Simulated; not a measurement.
## What a change does: single-point calculation on CH₆GeO₂

System: CH₆GeO₂.
Method of run 1: RKS PBE0-D4/def2-TZVPP.

The geometry comes from this level: PBE0-D4/def2-TZVP. Text and figures count atoms from 1; the logs count them from 0 in places.

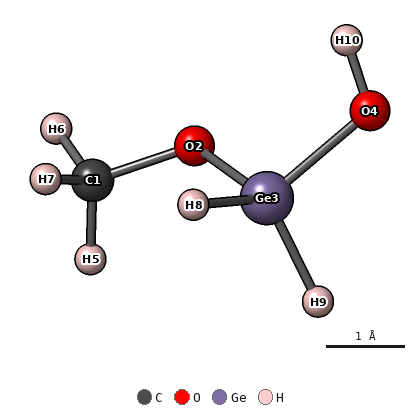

Fig. 1: The input geometry (ball-and-stick view, seen at a tilt; atoms are numbered from 1 in the order of the input). Sticks mark near contacts. Bond lengths as drawn: C–H 1.09 to 1.10 Å, C–O 1.41 Å, Ge–H 1.53 to 1.54 Å, Ge–O 1.76 to 1.78 Å and H–O 0.96 Å.

Input, run 1:
```yaml
crystal:
  periodic: [false, false, false]
  atoms:
    - {symbol: C, position_ang: [-0.634799, 1.506541, 0.015317]}
    - {symbol: O, position_ang: [-0.124527, 0.396278, -0.681600]}
    - {symbol: Ge, position_ang: [0.174512, -1.119268, 0.193650]}
    - {symbol: O, position_ang: [1.253133, -2.055892, -0.842035]}
    - {symbol: H, position_ang: [-1.692771, 1.377466, 0.277415]}
    - {symbol: H, position_ang: [-0.552513, 2.381611, -0.633492]}
    - {symbol: H, position_ang: [-0.076063, 1.714571, 0.938194]}
    - {symbol: H, position_ang: [0.826911, -0.746132, 1.543124]}
    - {symbol: H, position_ang: [-1.097394, -1.964958, 0.333717]}
    - {symbol: H, position_ang: [2.006711, -1.541316, -1.141391]}
basis:
  gaussian: {orbitals: def2-TZVPP}
hamiltonian: {xc: pbe0, dispersion: d4}
output: {orbitals: {seedname: orbitals}}
```

Hardware: 4 CPU threads, shared host.

Output (run 1):
```
Functional definition: PBE0
  parameter a = 0.25
  parameter kappa = 0.804
  parameter beta = 0.06672455060314922
  exchange = (1 - a)*pbe_x(kappa = kappa, mu = beta*pi^2/3) + a*exact_x
  correlation = pbe_c(beta = beta)
1237 factors; their error is unknown
mean field evaluation 1: about -61728.1057 eV, gradient 7.3e1 eV
mean field evaluation 2: about -61710.9795 eV, gradient 1.2e2 eV
mean field evaluation 4: about -61736.9405 eV, gradient 5.6e0 eV
mean field evaluation 8: about -61737.2720 eV, gradient 3.8e-1 eV
mean field evaluation 16: about -61737.2722 eV, gradient 1.9e-5 eV
mean field -61737.27218885 eV, -2268.8029059140 hartree, gradient 1.9e-5 eV, S^2 0.000000; 0 other end points of the search recorded, 0 dependent functions left out
reference -61737.27222015 eV, -2268.8029070644 hartree; 30, 30 occupied and 195, 195 virtual orbitals, 1237 factors
Total energy: -61737.40855024 eV, -2268.8079171027 hartree
```

Run 2 used a changed input.

The two runs side by side:

```csv
quantity,run 1,run 2
outcome,converged,converged
total energy (hartree),−2268.807917,−2268.864905
HOMO (eV),−7.93,−7.97
LUMO (eV),0.44,0.16
basis functions,225,440
wall time (shared host),1.5 s,5.5 s
```

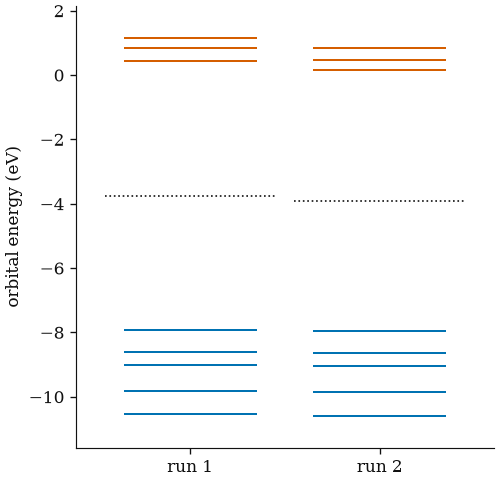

Fig. 2: The five highest filled and three lowest empty orbital energies of the two runs; the dotted lines part filled from empty levels. The HOMO–LUMO gap is 8.37 eV in run 1 and 8.13 eV in run 2.

Which change of the input explains these differences?

The change (lines with − go, lines with + come):
```diff
-  gaussian: {orbitals: def2-TZVPP}
+  gaussian: {orbitals: "def2-QZVPP.json"}
```

The total energy of run 2 is 35.8 kcal/mol lower, which measures the change of settings and not a stability. The LUMO goes from 0.44 to 0.16 eV. The basis functions go from 225 to 440.

Output (run 2):
```
Functional definition: PBE0
  parameter a = 0.25
  parameter kappa = 0.804
  parameter beta = 0.06672455060314922
  exchange = (1 - a)*pbe_x(kappa = kappa, mu = beta*pi^2/3) + a*exact_x
  correlation = pbe_c(beta = beta)
1467 factors; their error is unknown
mean field evaluation 1: about -61729.1997 eV, gradient 7.5e1 eV
mean field evaluation 2: about -61710.2067 eV, gradient 1.3e2 eV
mean field evaluation 4: about -61738.6177 eV, gradient 5.9e0 eV
mean field evaluation 8: about -61738.8228 eV, gradient 5.3e-1 eV
mean field evaluation 16: about -61738.8229 eV, gradient 2.6e-5 eV
mean field -61738.82290765 eV, -2268.8598937788 hartree, gradient 2.6e-5 eV, S^2 0.000000; 0 other end points of the search recorded, 0 dependent functions left out
reference -61738.82294548 eV, -2268.8598951690 hartree; 30, 30 occupied and 410, 410 virtual orbitals, 1467 factors
Total energy: -61738.95927556 eV, -2268.8649052073 hartree
```
